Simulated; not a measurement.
## How the smearing shapes the phonons of Pd-Rh-Pd stack of (111) layers

Does Pd-Rh-Pd stack of (111) layers have a Kohn anomaly or a soft branch that a wide smearing hides? The first relaxation steps of the session are not shown, so no cell shown is the starting entry, unless a step says so.

Main program and level: unnamed code; DFT PBEsol, scalar-relativistic, plane waves, PAW; PAW set soft_1.

**1. The cell after earlier relaxation steps**

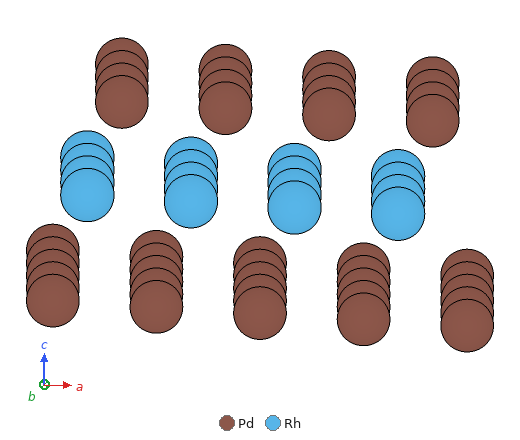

The starting structure, seen nearly edge on (palladium brown, rhodium blue). 4×4×1 cells are drawn. Some periodic images of atoms are drawn too.

The cell holds 3 atoms: 2 Pd and 1 Rh. Its edges and angles: a = 2.666 Å, b = 2.666 Å, c = 32.576 Å, α = 90.0°, β = 90.0°, γ = 120.0°. Vacuum lies along c.

**2. Relaxing tightly for phonons**

Phonons are second derivatives about the minimum, so the remaining forces must be small: the thresholds are tightened. Earlier relaxation steps are not shown.

input.yaml

```yaml
crystal:
  lattice:
    - [2.6660204241, -2.8642e-06, 0.0]
    - [-1.3330077316, 2.3088428464, 0.0]
    - [0.0, 0.0, 32.5757230251]
  atoms:
    - { symbol: Pd, position: [0.0, 0.0, 0.1678485327] }
    - { symbol: Rh, position: [0.3333333333, 0.6666666667, 0.2361860086] }
    - { symbol: Pd, position: [0.6666666667, 0.3333333333, 0.3045234846] }
  periodic: [true, true, false]
kpoints:
  mp_grid: { grid: [12, 12, 1] }
hamiltonian:
  xc: pbesol
  pseudopotentials: { kind: paw, paw: { folder: soft_1 }, xc_functional: pbe }
scf:
  occupations: { method: methfessel_paxton, width: 0.2 }
output:
  forces: true
  stress: true
  eigenvalues: true
  write_density: true
  write_potential: true
  elf: true
  volumetric_format: npy
relax:
  adjacent_minimum: "off"
  f_tol: 0.001
  max_steps: 60
  cell: { stress_2d_tol: 0.002 }
```

Launch:

```
$ dft run input.yaml --threads 4 --pin off --max-ram 12288MiB --backend cpu --events-out ev --progress --plain --runs-dir out
```

Numbers of over 12 decimals in the logs are rounded to 6 here.

What it wrote:

```text
[the first part of the log is left out]
  E_paw        = -11031.040267  (= ΣΔE_a)
  E_vpaw       = -1143.670520  (= ΣTr[D̂ρ^β])
  E_aug_tail   = 0.000487  (compensation charges beyond the density's cutoff)
  E_ewald      = 116263.219199
  E_core_change = 0.881251  (= ΣΔE_core)
  E_smearing   = 0.000635  (= −TS)
  E_closure    = -0.000000  (closes the sum)
  Σ components = -20150.694495   (vs F -20150.694495, Δ=0.00e0)
--- Forces (eV/Å), atoms counted from 1 ---
  atom   1  Pd     0.00000000     0.00000000     0.00001088
  atom   2  Rh     0.00000000     0.00000000     0.00000000
  atom   3  Pd     0.00000000    -0.00000000    -0.00001088
  max |Σ_I F_I| component: 4.63e-18 eV/Å
--- 2D stress c σ (N/m, compression-positive) ---
        0.000098       0.000000       0.000000
        0.000000       0.000098       0.000000
        0.000000       0.000000       0.000000
  P = ½ c Tr σ = 0.0001 N/m
--- Band table (eV; the first three rows and the last of 19) ---
  k-point 0: bands = ["-89.4788", "-89.4787", "-83.9194", "-55.0833", "-55.0713", "-55.0636", "-55.0636", "-55.0634", "-55.0634", "-51.7478", "-51.5187", "-51.5187", "-12.4812", "-11.1353", "-11.0980", "-8.5780", "-8.3167", "-8.3167", "-8.1654", "-8.1499", "-8.1499", "-8.0888", "-8.0888", "-6.3578", "-6.3578", "-6.2075", "-6.2075", "-5.6124", "-5.2186", "-5.2186", "-4.2720", "-0.1258"]
  k-point 1: bands = ["-89.4751", "-89.4750", "-83.9137", "-55.0944", "-55.0938", "-55.0782", "-55.0709", "-55.0707", "-55.0675", "-51.7426", "-51.5606", "-51.5287", "-12.2388", "-10.9037", "-10.8861", "-8.5945", "-8.4986", "-8.4254", "-8.1945", "-8.1521", "-8.0106", "-7.9838", "-7.9350", "-6.7955", "-6.5142", "-6.4853", "-6.1748", "-5.7217", "-5.2074", "-4.9503", "-3.3402", "0.0640"]
  k-point 2: bands = ["-89.4647", "-89.4646", "-83.8983", "-55.1771", "-55.1761", "-55.0909", "-55.0907", "-55.0655", "-55.0571", "-51.7284", "-51.6744", "-51.5559", "-11.5999", "-10.4395", "-10.2876", "-9.0132", "-8.7992", "-8.5707", "-8.2559", "-8.0598", "-7.7236", "-7.5244", "-7.5076", "-7.3486", "-7.0210", "-6.6720", "-6.1570", "-5.7797", "-5.1906", "-4.0053", "-1.9328", "0.6254"]
  k-point 18: bands = ["-89.4151", "-89.4151", "-83.8240", "-55.3789", "-55.3758", "-55.3751", "-55.3751", "-55.0056", "-55.0056", "-51.9476", "-51.9476", "-51.6602", "-9.7879", "-9.7879", "-9.7245", "-9.0534", "-9.0534", "-8.5115", "-8.1579", "-8.1579", "-8.1204", "-8.1048", "-6.7406", "-6.7406", "-5.7647", "-5.7647", "-5.2089", "1.8385", "1.8385", "2.0315", "2.4851", "3.6494"]
--- Relaxed structure (4 steps of the walk, 3 accepted, 1 SCFs on fresh bases) ---
  F+E_penalty+E_count = -20150.69449502 eV   max|allowed force component| = 1.088e-5 eV/Å   (the final SCF, on the basis selected at the relaxed cell)
  cell:  # Å, volume = 200.4050 Å³
    - [2.665274, -2.863386760778599e-6, 0]
    - [-1.332635, 2.308197, 0]
    - [0, 0, 32.5757230251]
  atoms:
    - { symbol: Pd, position: [0, 0, 0.167822] }
    - { symbol: Rh, position: [0.333333, 0.666667, 0.236186] }
    - { symbol: Pd, position: [0.666667, 0.333333, 0.304550] }
```

Wall time 11 s (4 threads of Intel Xeon 6975P-C (Granite Rapids), shared host); peak memory 0.6 GiB.

Little changed from the start: no atom moved by 0.005 Å and no cell edge by 0.1 %.

This step gave:

```yaml
metallic_on_mesh: yes
gap_on_the_k_mesh: 0 eV
```

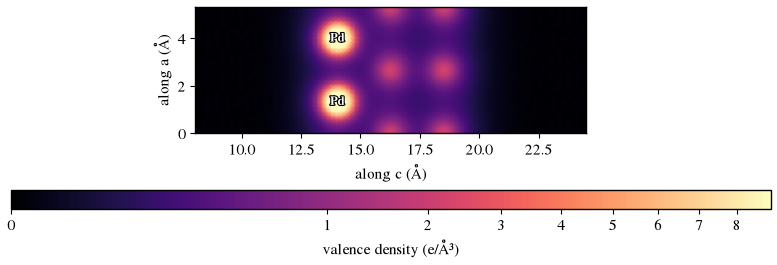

Valence density in the ca plane at fractional y = 0.000, with atoms of Pd within 0.2 Å of it. It is the smooth field of the valence electrons, not physical close to the nuclei. The map starts off the cell's origin, so that atoms lie inside it. The colour scale is stretched toward low values. The far vacuum is left out of the map.

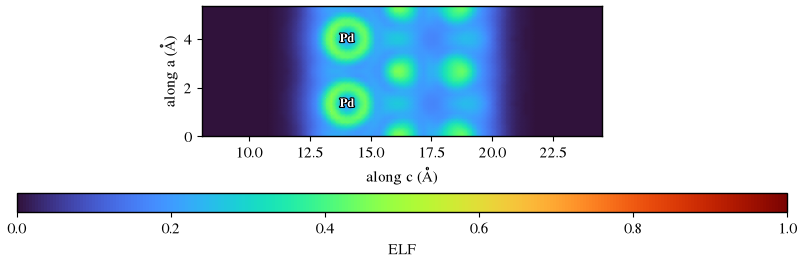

ELF in the ca plane at fractional y = 0.000, with atoms of Pd within 0.2 Å of it. It is the smooth field of the valence electrons, not physical close to the nuclei. The map starts off the cell's origin, so that atoms lie inside it. The far vacuum is left out of the map.

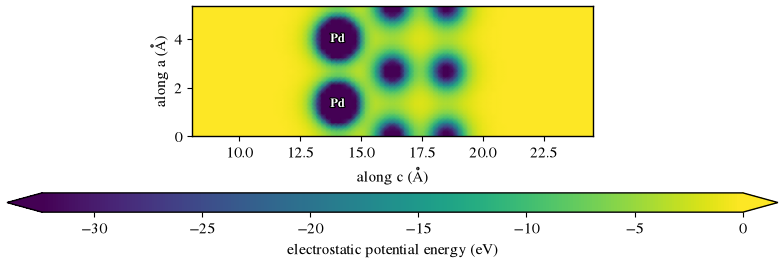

Electrostatic potential energy in the ca plane at fractional y = 0.000, with atoms of Pd within 0.2 Å of it. With pseudopotentials it is smooth inside the atoms' cores, unlike the true potential. The map starts off the cell's origin, so that atoms lie inside it. The far vacuum is left out of the map.

**3. Phonons along a line: Fermi–Dirac smearing of 0.1 eV**

Each wavevector is solved by itself, so no interpolation smooths a dip of the branch.

input.yaml

```yaml
crystal:
  lattice:
    - [2.6652741789, -2.8634e-06, 0.0]
    - [-1.3326346097, 2.3081965786, 0.0]
    - [0.0, 0.0, 32.5757230251]
  atoms:
    - { symbol: Pd, position: [0.0, 0.0, 0.1678224854] }
    - { symbol: Rh, position: [0.3333333333, 0.6666666667, 0.2361860086] }
    - { symbol: Pd, position: [0.6666666667, 0.3333333333, 0.3045495319] }
  periodic: [true, true, false]
kpoints:
  mp_grid: { grid: [18, 18, 1] }
hamiltonian:
  xc: pbesol
  pseudopotentials: { kind: paw, paw: { folder: soft_1 }, xc_functional: pbe }
scf:
  occupations: { method: fermi_dirac, width: 0.1 }
output:
  eigenvalues: true
phonons:
  method: dfpt
  qpoints:
    - [0, 0, 0]
    - [0.166666667, 0.0, 0.0]
    - [0.333333333, 0.0, 0.0]
    - [0.5, 0.0, 0.0]
```

What it wrote:

```text
Warning: crystal.symmetry: narrowed to the stabiliser of the run's FFT grids — unitary ops 12 → 6. A phonons.method: dfpt run fills in the rows of the dynamical matrix that it does not solve by its symmetry operations, which is exact only for operations that map its FFT grids onto themselves: filled in by any other, the frequencies could depend on the order in which like atoms are typed, or, by more than the grids' own error, on where the crystal sits among the grids' points. Excluded: 6 operations. The run can therefore solve more perturbations, solve them on more k-points, or both, and cost more. [rest of the remark cut]
The run solves and reports these wavevectors of phonons.qpoints, in the list's order, at another value: [0.166666667, 0.0, 0.0] as [0.166667, 0.0, 0.0], [0.333333333, 0.0, 0.0] as [0.333333, 0.0, 0.0].
[...]
Crystal: 3 atoms, lattice volume = 200.405 Å³
Basis set: ecut = 420 eV, 3991 PW (Γ), exchange–correlation on 36×36×450 points (8 copies of the dense FFT grid, shifted against one another)
Bands: 32, of which v1, the nominal top of the filled ones, is band 27 counted from 1 (26 counted from 0)
Symmetry: 12 space group operations
k-points: 37 of 324 (irreducible under 6 space group operations, time reversal used)
[...]
SCF iter   1: F=—  HF=-20156.579017 eV  |F-HF|=—  |Δ(HF+E_count)|=         —  Δρ=1.13e-1  dr2=6.07e1  ethr=3.10e-3  ⟨swp⟩=16.0  Hψ=9374  notcnv=0
[...]
SCF iter  15: F=-20150.787276 eV  HF=-20150.787276 eV  |F-HF|=3.27e-11  |Δ(HF+E_count)|=  4.40e-10  Δρ=2.72e-8  dr2=4.53e-12  ethr=1.00e-12  ⟨swp⟩=19.9  Hψ=10473  notcnv=0
SCF 1 converged in 15 iterations: F = -20150.787276 eV  dr2 = 4.53e-12
[...]
NSCF: frozen V_eff on 37 k-points
WARN: eigensolver did not converge (k=0): 1 band(s) unlocked after 2 eigensolves, warm-restarted (20 sweeps on the last) at ethr=1.77e-12 eV (storage-precision floor; scheduled 1.00e-12 eV) (lowest unlocked band 31, counted from 0; max residual 5.23e-4 eV among the unlocked bands, 5.23e-4 eV over every band; other slots of this pass that fall short are told together in one closing line; warning suppressed until the next SCF loop or pass starts)
WARN: eigensolver did not converge in 27 slots of this pass, the one above among them; of largest residual over every band (k=11): 1 band(s) unlocked (lowest unlocked band 31, counted from 0; max residual 2.79e-3 eV among the unlocked bands, 2.79e-3 eV over every band); of lowest unlocked band (k=0): band 31
[...]
DFPT response loops at q = (0, 0, 0) (fractional): preconditioner auto → none (partly filled bands, converged f_vac=0.745); β = 0.50; Broyden in place of MSR1
[...]
SCF converged after 15 iterations
Free energy (F): -20150.787276 eV
[...]
Internal energy: -20150.601721 eV  (E = F + TS)
E sigma→0 (E₀):  -20150.694498 eV
Entropy (-TS):   -0.185554 eV (-61.851 meV/atom)
Fermi energy:    -5.282544 eV
[...]
--- Band table (eV; the first three rows and the last of 37) ---
  k-point 0: bands = [... 23 lower, -6.3043, -6.3043, -6.1709, -6.1709, -5.5903, -5.1542, -5.1542, -4.2465, ... 1 higher]
  k-point 1: bands = [... 23 lower, -6.5369, -6.3724, -6.3463, -6.1464, -5.5008, -5.2067, -5.1490, -3.7286, ... 1 higher]
  k-point 2: bands = [... 23 lower, -6.9732, -6.6421, -6.5024, -6.1263, -5.7506, -5.1373, -4.6162, -2.8519, ... 1 higher]
  k-point 36: bands = [... 23 lower, -6.6802, -5.7258, -5.7258, -5.1342, 1.8958, 1.8958, 2.0884, 2.5323, ... 1 higher]
--- Phonons (Γ-DFPT): 6 representative perturbations + reference (Σ response iterations 37) ---
  ASR residual: 3.491e-4 → 0.000e0 eV/Å²; symmetrization residual: 5.041e-5 eV/Å²
  The last average, over the group as it would stand without the narrowing to the FFT grids, took up to 5.851e-6 eV/Å² of the zone centre's force constants
  ASR residual per site (eV/Å²): 1.04e-4 3.49e-4 1.15e-4
  Γ frequencies (cm⁻¹): 0.00 0.00 0.00 53.41 53.41 107.81 107.81 129.39 212.13
  non-analytic LO–TO correction: not included (Born effective charges unavailable; polar crystals: no LO–TO splitting at Γ)
--- Phonons (arbitrary-q DFPT): 4 explicit q-points ---
  q = [0, 0, 0] (of the zone-centre solve; hermiticity 4.75e-6, symmetrization 2.20e-6, taken by the last average 5.10e-7): -0.00 -0.00 -0.00 53.41 53.41 107.81 107.81 129.39 212.13
  q = [0.166667, 0, 0] (6 solved perturbations in 1485 linear systems a pass and spin channel, the states on 324 of 324 k-point pairs; hermiticity 9.98e-6, symmetrization 1.77e-9, taken by the last average 7.50e-7): 41.48 66.57 84.31 96.89 121.08 127.82 137.71 165.34 207.71
[...]
sum rule: each row above includes the acoustic sum rule's correction from the zone centre's row sums; it moved no ω² by more than (0.96 cm⁻¹)²
```

The job ended after 10 min (4 threads; peak memory 4 GiB; 39 min of CPU time).

Reading the cycles: dr2 is the Hartree energy of the density residual (eV), the measure of convergence; HF is the Harris–Foulkes estimate of the energy, which meets the free energy F at convergence.

Each wavevector solved by linear response. Table of frequency by |q| along the line; 7 of 9 lines:

| \|q\| along the line (Å⁻¹) | mode 1 (cm⁻¹) | mode 2 (cm⁻¹) | mode 3 (cm⁻¹) | mode 4 (cm⁻¹) | mode 5 (cm⁻¹) | mode 6 (cm⁻¹) | mode 7 (cm⁻¹) |
| --- | --- | --- | --- | --- | --- | --- | --- |
| 0.000 | 0 | 0 | 0 | 53.4 | 53.4 | 108 | 108 |
| 0.454 | 41.5 | 66.6 | 84.3 | 96.9 | 121 | 128 | 138 |
| 0.907 | 74.0 | 107 | 112 | 130 | 151 | 154 | 200 |
| 1.361 | 83.4 | 117 | 136 | 142 | 148 | 168 | 213 |

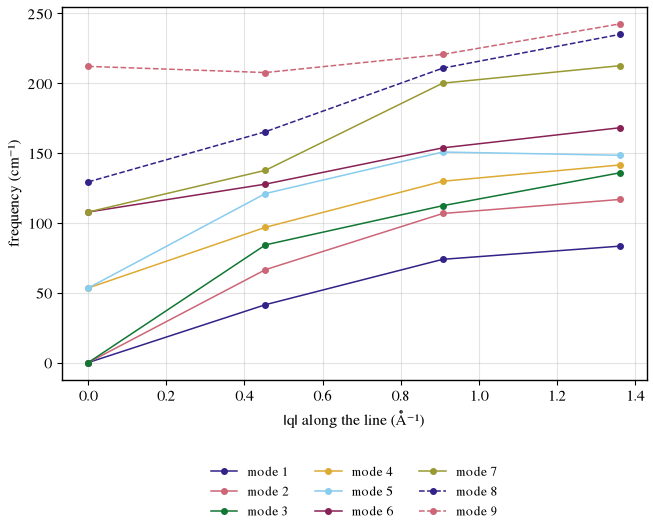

Frequency, plotted against |q| along the line.

**4. Wavevectors along a line: Fermi–Dirac smearing of 0.25 eV**

Each wavevector is solved by itself, so no interpolation smooths a dip of the branch.

Changes to input.yaml since step 3:

```diff
@@ -16,3 +16,3 @@
 scf:
-  occupations: { method: fermi_dirac, width: 0.1 }
+  occupations: { method: fermi_dirac, width: 0.25 }
 output:
```

Wider smearing eases the sum over k-points of a metal but moves the result away from its zero-temperature value.

What it wrote:

```text
[...]
band count auto-derived: 36 (N_el = 53.0; filled up to band 27; 32 by the electrons, moments and atoms)
[...]
Crystal: 3 atoms, lattice volume = 200.405 Å³
Basis set: ecut = 420 eV, 3991 PW (Γ), exchange–correlation on 36×36×450 points (8 copies of the dense FFT grid, shifted against one another)
Bands: 36, of which v1, the nominal top of the filled ones, is band 27 counted from 1 (26 counted from 0)
Symmetry: 12 space group operations
k-points: 37 of 324 (irreducible under 6 space group operations, time reversal used)
[...]
SCF iter   1: F=—  HF=-20157.047214 eV  |F-HF|=—  |Δ(HF+E_count)|=         —  Δρ=1.13e-1  dr2=5.99e1  ethr=3.10e-3  ⟨swp⟩=17.4  Hψ=11237  notcnv=0
[...]
SCF iter  15: F=-20151.215568 eV  HF=-20151.215568 eV  |F-HF|=5.82e-11  |Δ(HF+E_count)|=  1.09e-11  Δρ=3.30e-8  dr2=2.04e-12  ethr=1.00e-12  ⟨swp⟩=24.3  Hψ=11807  notcnv=0
SCF 1 converged in 15 iterations: F = -20151.215568 eV  dr2 = 2.04e-12
[...]
SCF converged after 15 iterations
Free energy (F): -20151.215568 eV
[...]
Internal energy: -20150.292381 eV  (E = F + TS)
E sigma→0 (E₀):  -20150.753974 eV
Entropy (-TS):   -0.923186 eV (-307.729 meV/atom)
Fermi energy:    -5.218315 eV
[...]
--- Band table (eV; the first three rows and the last of 37) ---
  k-point 0: bands = [... 23 lower, -6.2970, -6.2970, -6.1939, -6.1939, -5.6013, -5.1227, -5.1227, -4.2535, ... 5 higher]
  k-point 1: bands = [... 23 lower, -6.5527, -6.3700, -6.3507, -6.1634, -5.4754, -5.2159, -5.1178, -3.7292, ... 5 higher]
  k-point 2: bands = [... 23 lower, -6.9929, -6.6490, -6.5010, -6.1385, -5.7251, -5.1072, -4.6260, -2.8513, ... 5 higher]
  k-point 36: bands = [... 23 lower, -6.6611, -5.7370, -5.7370, -5.0877, 1.9123, 1.9123, 2.1065, 2.5353, ... 5 higher]
  ° read free of the cell's end (the report's vacuum.weakly_bound_levels)
[...]
ASR residual: 2.896e-4 → 0.000e0 eV/Å²; symmetrization residual: 8.490e-5 eV/Å²
[...]
ASR residual per site (eV/Å²): 1.40e-4 2.90e-4 1.74e-4
  Γ frequencies (cm⁻¹): 0.00 0.00 0.00 55.42 55.42 103.32 103.32 132.28 217.41
[...]
--- Phonons (arbitrary-q DFPT): 4 explicit q-points ---
[...]
```

Run time: 9.8 min. Hardware: 4 threads; peak memory 4.2 GiB.

Each wavevector solved by linear response. Table of frequency by |q| along the line; 7 of 9 lines:

| \|q\| along the line (Å⁻¹) | mode 1 (cm⁻¹) | mode 2 (cm⁻¹) | mode 3 (cm⁻¹) | mode 4 (cm⁻¹) | mode 5 (cm⁻¹) | mode 6 (cm⁻¹) | mode 7 (cm⁻¹) |
| --- | --- | --- | --- | --- | --- | --- | --- |
| 0.000 | 0 | 0 | 0 | 55.4 | 55.4 | 103 | 103 |
| 0.454 | 40.5 | 67.6 | 86.8 | 102 | 125 | 126 | 138 |
| 0.907 | 78.6 | 112 | 112 | 128 | 152 | 160 | 204 |
| 1.361 | 89.4 | 125 | 132 | 145 | 148 | 164 | 219 |

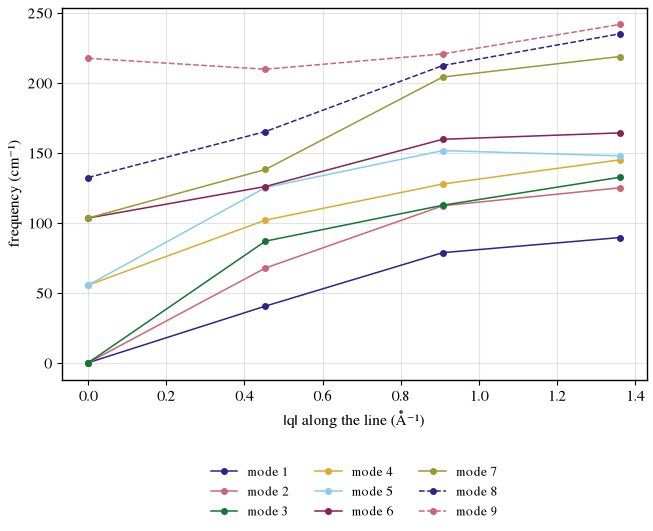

Frequency, plotted against |q| along the line.

Against step 3 (now smearing width 0.25 eV), the free energy moves by -142.8 meV an atom.

(Continued in part 2 of 2.)

[Logs are printed without paths, hosts, clocks, repeated set-up lines and the standing remarks that a program may print on its own settings, such as how far it seeks lower states.]

[Hosts, paths, dates, database ids (printed as entryN), source tags and the programs' standing remarks are cut or masked in the printed files.]
